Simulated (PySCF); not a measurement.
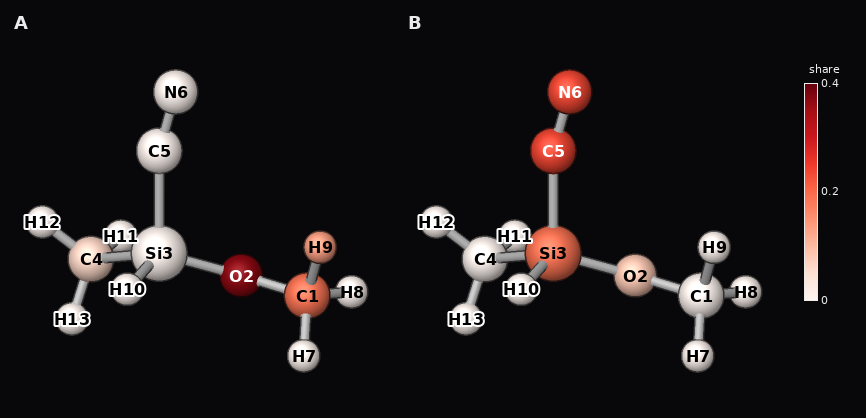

Each panel colours the atoms by their Löwdin share in one orbital (up to four of the largest shares; other atoms are shown as zero). Geometry: a distorted geometry made from a computed GFN2-xTB structure, not a minimum. Computed with ωB97X-D/def2-SVPD (PySCF 2.14.0).

The panels show the HOMO, LUMO, in some order. Which is which?

Answer. A: HOMO, −10.64 eV; O2 0.37, C1 0.19, H9 0.13, C4 0.06
B: LUMO, 1.20 eV; C5 0.24, N6 0.24, Si3 0.19, O2 0.08

Run time: the TDDFT wB97X-D/def2-SVPD run behind this (13 atoms in its input) took 30 s of wall time on one thread (processor not recorded).
